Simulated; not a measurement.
**Run report: C2H5AlF (charge −1), geometry relaxation**

The run: geometry relaxation of C2H5AlF, charge −1. Method and program: PBE0/def2-SVP, RKS.

The geometry comes from this level: PBE0-D4/def2-TZVP. Figures and captions count atoms from 1; the log counts them from 0 in places.

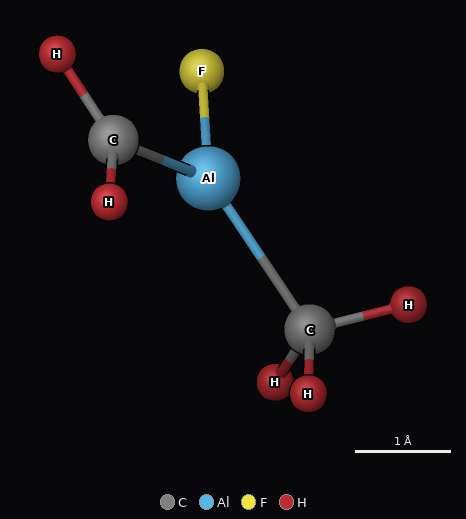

**Figure 1.** The starting structure (ball-and-stick view, seen at a tilt). Sticks mark near contacts.

## The input
```yaml
crystal:
  periodic: [false, false, false]
  atoms:
    - {symbol: C, position_ang: [-0.686400, 1.587500, -0.820000]}
    - {symbol: Al, position_ang: [-0.112800, -0.228700, -0.596500]}
    - {symbol: C, position_ang: [0.607100, -1.002300, 1.029300]}
    - {symbol: F, position_ang: [-0.253200, -1.209400, -1.924700]}
    - {symbol: H, position_ang: [-1.086800, 1.989200, -1.748800]}
    - {symbol: H, position_ang: [-0.649000, 2.336800, -0.031000]}
    - {symbol: H, position_ang: [-0.009300, -1.839800, 1.370600]}
    - {symbol: H, position_ang: [1.611200, -1.403400, 0.860100]}
    - {symbol: H, position_ang: [0.667900, -0.276300, 1.843700]}
basis:
  gaussian:
    orbitals: def2-SVP
total_charge: -1
hamiltonian:
  xc: pbe0
relax: {}
```

Run as:
```bash
dft run job.yaml --threads 1 --pin off --max-ram 3480MiB --events-out events.jsonl --progress --plain --runs-dir runs
```

## Log
```
The last accepted step is kept in runs//last_step.txt (removed where the run ends without a failure and the disk answers)
Functional definition: PBE0
  name "PBE0"
  parameter a = 0.25
  parameter kappa = 0.804
  parameter beta = 0.06672455060314922
  exchange = (1 - a)*pbe_x(kappa = kappa, mu = beta*pi^2/3) + a*exact_x
  correlation = pbe_c(beta = beta)
905 factors; integrals over basis functions are off by at most 3.5e-4 eV
mean field evaluation 1: about -11448.5189 eV, gradient 5.3e1 eV
mean field evaluation 2: about -11430.6363 eV, gradient 8.1e1 eV
mean field evaluation 4: about -11456.5159 eV, gradient 5.8e0 eV
mean field evaluation 8: about -11456.6104 eV, gradient 1.4e-1 eV
mean field evaluation 16: about -11456.6104 eV, gradient 9.2e-6 eV
mean field -11456.61043953 eV, -421.0226680834 hartree, gradient 9.2e-6 eV, S^2 0.000000; 0 other end points of the search recorded, 0 dependent functions left out
the calculation of the forces begins
reference -11456.61046536 eV, -421.0226690326 hartree; 20, 20 occupied and 65, 65 virtual orbitals, 905 factors
relax step   1: F+E_penalty+E_count = -11456.61043953 eV  Δ(F+E_penalty+E_count) = +0.000e0 eV  max|allowed force component| = 3.589e0 eV/Å  Δτ_max = 0.0000 Å  (27 SCF iters, accepted)
these checks for a lower state are left out or cut short: starts, cluster_reference, orbital_swaps, neighbouring_geometries, increment
905 factors; integrals over basis functions are off by at most 3.8e-4 eV
mean field -11456.81408369 eV, -421.0301518681 hartree, gradient 1.6e-5 eV, S^2 0.000000; 0 other end points of the search recorded, 0 dependent functions left out
the calculation of the forces begins
reference -11456.81410945 eV, -421.0301528147 hartree; 20, 20 occupied and 65, 65 virtual orbitals, 905 factors
relax step   2: F+E_penalty+E_count = -11456.81408369 eV  Δ(F+E_penalty+E_count) = -2.036e-1 eV  max|allowed force component| = 1.525e0 eV/Å  Δτ_max = 0.0779 Å  (30 SCF iters, accepted)
these checks for a lower state are left out or cut short: starts, cluster_reference, orbital_swaps, neighbouring_geometries, increment
905 factors; integrals over basis functions are off by at most 4.2e-4 eV
mean field -11456.85514391 eV, -421.0316608035 hartree, gradient 7.4e-6 eV, S^2 0.000000; 0 other end points of the search recorded, 0 dependent functions left out
the calculation of the forces begins
reference -11456.85516974 eV, -421.0316617527 hartree; 20, 20 occupied and 65, 65 virtual orbitals, 905 factors
relax step   3: F+E_penalty+E_count = -11456.85514391 eV  Δ(F+E_penalty+E_count) = -4.106e-2 eV  max|allowed force component| = 1.112e-1 eV/Å  Δτ_max = 0.0627 Å  (29 SCF iters, accepted)
these checks for a lower state are left out or cut short: starts, cluster_reference, orbital_swaps, neighbouring_geometries, increment
905 factors; integrals over basis functions are off by at most 4.2e-4 eV
mean field evaluation 32: about -11456.8557 eV, gradient 4.5e-1 eV
mean field -11456.85611041 eV, -421.0316963216 hartree, gradient 2.7e-5 eV, S^2 0.000000; 0 other end points of the search recorded, 0 dependent functions left out
the calculation of the forces begins
reference -11456.85613625 eV, -421.0316972711 hartree; 20, 20 occupied and 65, 65 virtual orbitals, 905 factors
relax step   4: F+E_penalty+E_count = -11456.85611041 eV  Δ(F+E_penalty+E_count) = -9.665e-4 eV  max|allowed force component| = 4.140e-2 eV/Å  Δτ_max = 0.0079 Å  (24 SCF iters, accepted)
these checks for a lower state are left out or cut short: starts, cluster_reference, orbital_swaps, neighbouring_geometries, increment
905 factors; integrals over basis functions are off by at most 4.2e-4 eV
mean field -11456.85628233 eV, -421.0317026395 hartree, gradient 2.3e-5 eV, S^2 0.000000; 0 other end points of the search recorded, 0 dependent functions left out
the calculation of the forces begins
reference -11456.85630816 eV, -421.0317035889 hartree; 20, 20 occupied and 65, 65 virtual orbitals, 905 factors
relax step   5: F+E_penalty+E_count = -11456.85628233 eV  Δ(F+E_penalty+E_count) = -1.719e-4 eV  max|allowed force component| = 1.289e-2 eV/Å  Δτ_max = 0.0059 Å  (24 SCF iters, accepted)
these checks for a lower state are left out or cut short: starts, cluster_reference, orbital_swaps, neighbouring_geometries, increment
905 factors; integrals over basis functions are off by at most 4.2e-4 eV
mean field -11456.85635093 eV, -421.0317051604 hartree, gradient 2.0e-5 eV, S^2 0.000000; 0 other end points of the search recorded, 0 dependent functions left out
the calculation of the forces begins
reference -11456.85637676 eV, -421.0317061097 hartree; 20, 20 occupied and 65, 65 virtual orbitals, 905 factors
relax step   6: F+E_penalty+E_count = -11456.85635093 eV  Δ(F+E_penalty+E_count) = -6.860e-5 eV  max|allowed force component| = 1.272e-2 eV/Å  Δτ_max = 0.0062 Å  (22 SCF iters, accepted)
these checks for a lower state are left out or cut short: starts, cluster_reference, orbital_swaps, neighbouring_geometries, increment
905 factors; integrals over basis functions are off by at most 4.2e-4 eV
mean field -11456.85637442 eV, -421.0317060237 hartree, gradient 1.6e-5 eV, S^2 0.000000; 0 other end points of the search recorded, 0 dependent functions left out
the calculation of the forces begins
reference -11456.85640025 eV, -421.0317069730 hartree; 20, 20 occupied and 65, 65 virtual orbitals, 905 factors
relax step   7: F+E_penalty+E_count = -11456.85637442 eV  Δ(F+E_penalty+E_count) = -2.349e-5 eV  max|allowed force component| = 5.853e-3 eV/Å  Δτ_max = 0.0056 Å  (23 SCF iters, accepted)
905 factors; integrals over basis functions are off by at most 4.2e-4 eV
mean field evaluation 64: about -11456.8563 eV, gradient 1.5e-1 eV
```

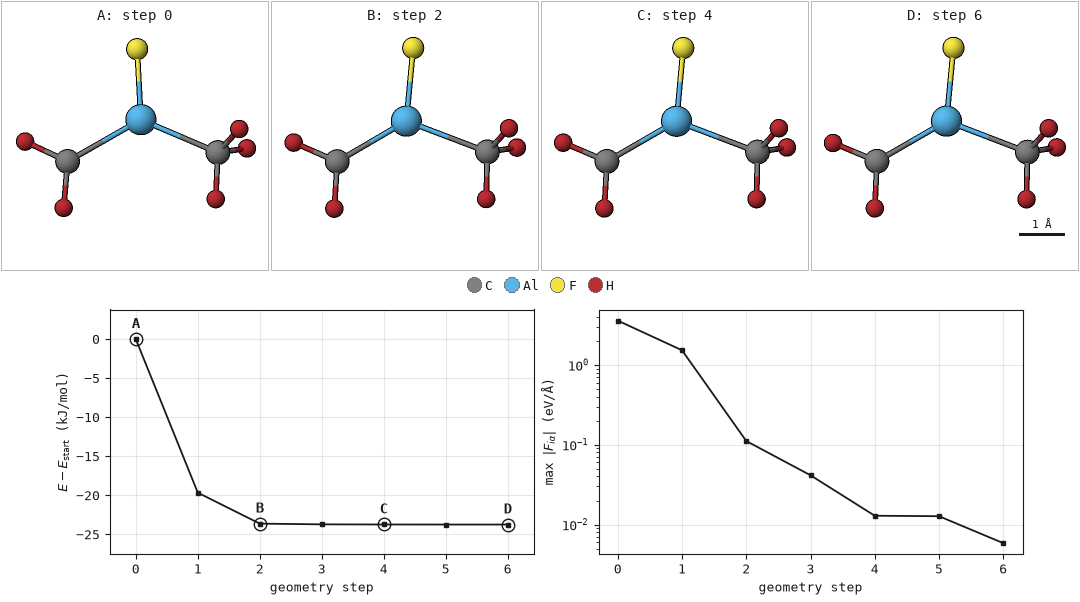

**Figure 2.** Frames of the relaxation (ball-and-stick view, seen at a tilt) above the curves, on which the letters mark them (the first geometry is step 0 here and step 1 in the log).

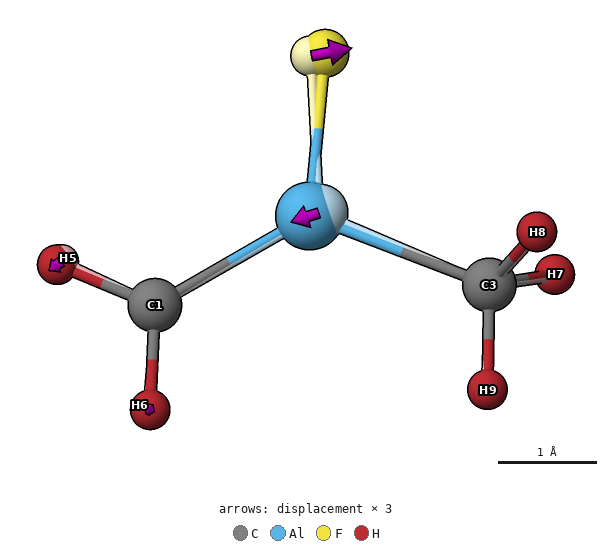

**Figure 3.** Start (faint) and end (solid) with the displacements as pink arrows, magnified 3 times (ball-and-stick view, seen at a tilt). The two geometries are laid on each other by the best rigid fit. The energy falls by 23.7 kJ/mol in 6 geometry steps. The largest force component goes from 3.6 to 0.0059 eV/Å. F4 moves most after the best rigid fit: 0.15 Å. By element the largest moves are F 0.15 Å, Al 0.11 Å, H 0.06 Å, C 0.02 Å. Among the contacts that change: C1–Al2 1.918 → 1.826 Å, Al2–C3 1.939 → 2.004 Å, Al2–F4 1.657 → 1.719 Å, C1–H5 1.088 → 1.101 Å. Among the angles that change: C3–Al2–F4 117.9° → 107.4°, C1–Al2–F4 116.2° → 124.8°, Al2–C1–H5 124.0° → 126.1°. (Atoms are counted from 1 in the order of the input.)

```
mean field -11456.85637442 eV, -421.0317060237 hartree, gradient 1.6e-5 eV, S^2 0.000000; 1 other end points of the search recorded, 0 dependent functions left out
the calculation of the forces begins
reference -11456.85640025 eV, -421.0317069730 hartree; 20, 20 occupied and 65, 65 virtual orbitals, 905 factors
Total energy: -11456.85640025 eV, -421.0317069730 hartree
Atom 0 at    -0.692366     1.595767    -0.832077 Å, force     0.003176     0.003519     0.003236 eV/Å
Atom 1 at    -0.150906    -0.135982    -0.628921 Å, force     0.003765    -0.000767    -0.005853 eV/Å
Atom 2 at     0.602091    -1.000618     1.015266 Å, force    -0.000114    -0.001372     0.000504 eV/Å
Atom 3 at    -0.203944    -1.332776    -1.861903 Å, force    -0.001877     0.000823     0.002092 eV/Å
Atom 4 at    -1.101387     2.044726    -1.750560 Å, force    -0.001687    -0.000220    -0.000287 eV/Å
Atom 5 at    -0.634567     2.326431    -0.008109 Å, force    -0.002137    -0.001775    -0.000979 eV/Å
Atom 6 at    -0.016961    -1.852516     1.351578 Å, force    -0.000626    -0.001709     0.002470 eV/Å
Atom 7 at     1.617152    -1.402060     0.840354 Å, force     0.001408    -0.000633    -0.000518 eV/Å
Atom 8 at     0.669589    -0.289372     1.857072 Å, force    -0.001908     0.002133    -0.000665 eV/Å
Dipole moment:     0.240487    -0.530757     0.299825 e Å
```

## Trajectory as extended XYZ (Å, eV, eV/Å), 7 frames, from step=1 to step=7
```
9
Properties=species:S:1:pos:R:3:forces:R:3 step=1 energy=-11456.61044
C    -0.6864    1.5875   -0.8200    0.6788  -1.9676   0.4259
Al   -0.1128   -0.2287   -0.5965   -0.9557   3.5886   0.1284
C     0.6071   -1.0023    1.0293    0.1727  -0.5018   0.1163
F    -0.2532   -1.2094   -1.9247    0.0599  -1.3910  -1.0480
H    -1.0868    1.9892   -1.7488   -0.1697   0.1312  -0.4284
H    -0.6490    2.3368   -0.0310    0.0272   0.3293   0.3811
H    -0.0093   -1.8398    1.3706   -0.1647  -0.3015   0.2081
H     1.6112   -1.4034    0.8601    0.3697  -0.1587   0.0427
H     0.6679   -0.2763    1.8437   -0.0182   0.2716   0.1740
9
Properties=species:S:1:pos:R:3:forces:R:3 step=2 energy=-11456.81408
C    -0.6859    1.5930   -0.8140    0.2604  -0.7718   0.1481
Al   -0.1345   -0.1723   -0.6161   -0.3902   1.5252   0.1072
C     0.6033   -1.0100    1.0105    0.1072  -0.2442   0.1255
F    -0.2255   -1.2732   -1.8897    0.0193  -0.6600  -0.5254
H    -1.0908    2.0035   -1.7488   -0.0463   0.0743  -0.0829
H    -0.6428    2.3414   -0.0094    0.0009   0.0626   0.0584
H    -0.0109   -1.8517    1.3722   -0.0529  -0.0512   0.0418
H     1.6198   -1.4111    0.8597    0.0830  -0.0136  -0.0005
H     0.6561   -0.2660    1.8183    0.0185   0.0786   0.1278
9
Properties=species:S:1:pos:R:3:forces:R:3 step=3 energy=-11456.85514
C    -0.6891    1.5965   -0.8217   -0.0518   0.0846  -0.0944
Al   -0.1507   -0.1327   -0.6314    0.0629  -0.1113   0.1045
C     0.6020   -1.0045    1.0110    0.0032   0.0508   0.0582
F    -0.2048   -1.3268   -1.8646   -0.0119  -0.0062  -0.0431
H    -1.0975    2.0275   -1.7500    0.0000   0.0256   0.0236
H    -0.6402    2.3388   -0.0087    0.0048  -0.0078   0.0098
H    -0.0176   -1.8527    1.3560   -0.0006   0.0003  -0.0127
H     1.6181   -1.4067    0.8432   -0.0054  -0.0011  -0.0107
H     0.6686   -0.2857    1.8490   -0.0013  -0.0351  -0.0351
9
Properties=species:S:1:pos:R:3:forces:R:3 step=4 energy=-11456.85611
C    -0.6903    1.5977   -0.8268   -0.0115  -0.0066  -0.0414
Al   -0.1491   -0.1348   -0.6280    0.0074   0.0007   0.0271
C     0.6035   -1.0044    1.0157   -0.0027   0.0084  -0.0012
F    -0.2072   -1.3240   -1.8679    0.0024  -0.0028   0.0046
H    -1.0997    2.0325   -1.7527    0.0023   0.0081   0.0137
H    -0.6413    2.3381   -0.0119    0.0054  -0.0037   0.0124
H    -0.0169   -1.8541    1.3557    0.0011   0.0015  -0.0041
H     1.6185   -1.4075    0.8434   -0.0032   0.0005  -0.0024
H     0.6713   -0.2898    1.8552   -0.0011  -0.0062  -0.0087
9
Properties=species:S:1:pos:R:3:forces:R:3 step=5 energy=-11456.85628
C    -0.6917    1.5978   -0.8295   -0.0006  -0.0075  -0.0129
Al   -0.1495   -0.1342   -0.6259   -0.0018   0.0010  -0.0119
C     0.6032   -1.0038    1.0158   -0.0011   0.0001  -0.0015
F    -0.2052   -1.3269   -1.8632    0.0004   0.0040   0.0082
H    -1.1006    2.0370   -1.7532    0.0009   0.0023   0.0068
H    -0.6397    2.3358   -0.0121    0.0020  -0.0040   0.0060
H    -0.0170   -1.8545    1.3532    0.0008   0.0021  -0.0006
H     1.6179   -1.4064    0.8410   -0.0022   0.0018  -0.0003
H     0.6713   -0.2913    1.8564    0.0016   0.0003   0.0061
9
Properties=species:S:1:pos:R:3:forces:R:3 step=6 energy=-11456.85635
C    -0.6905    1.5972   -0.8319   -0.0025   0.0007   0.0020
Al   -0.1485   -0.1344   -0.6275   -0.0088  -0.0031  -0.0127
C     0.6028   -1.0016    1.0158    0.0016  -0.0033  -0.0018
F    -0.2053   -1.3306   -1.8614    0.0032   0.0053   0.0075
H    -1.1020    2.0411   -1.7518    0.0015   0.0016   0.0009
H    -0.6382    2.3303   -0.0098    0.0027  -0.0029  -0.0011
H    -0.0176   -1.8529    1.3510    0.0003  -0.0011   0.0008
H     1.6173   -1.4041    0.8402    0.0019  -0.0013   0.0024
H     0.6709   -0.2913    1.8582    0.0001   0.0041   0.0020
9
Properties=species:S:1:pos:R:3:forces:R:3 step=7 energy=-11456.85637
C    -0.6924    1.5958   -0.8321    0.0032   0.0035   0.0032
Al   -0.1509   -0.1360   -0.6289    0.0038  -0.0008  -0.0059
C     0.6021   -1.0006    1.0153   -0.0001  -0.0014   0.0005
F    -0.2039   -1.3328   -1.8619   -0.0019   0.0008   0.0021
H    -1.1014    2.0447   -1.7506   -0.0017  -0.0002  -0.0003
H    -0.6346    2.3264   -0.0081   -0.0021  -0.0018  -0.0010
H    -0.0170   -1.8525    1.3516   -0.0006  -0.0017   0.0025
H     1.6172   -1.4021    0.8404    0.0014  -0.0006  -0.0005
H     0.6696   -0.2894    1.8571   -0.0019   0.0021  -0.0007
```

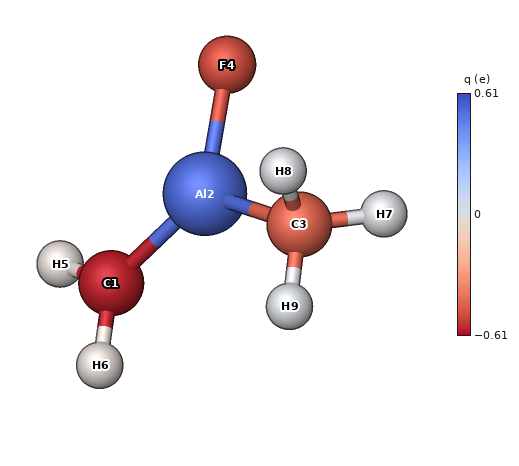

**Figure 4.** Mulliken charges, as the colour of each atom (ball-and-stick view, seen at a tilt; atoms are numbered from 1 in the order of the input). By element: C −0.58 to −0.44, Al +0.52, F −0.49 and H −0.03 to +0.02 e.

## Results in brief

```csv
quantity,value
outcome,converged
total energy,−421.031707 hartree
basis functions,85
largest force,0.007 eV/Å
SCF solution under orbital rotations,stable
hardware,"1 thread of Arm Neoverse V1, 24 GiB of memory available, shared host"
wall time,24 s
peak memory,0.16 GiB
```
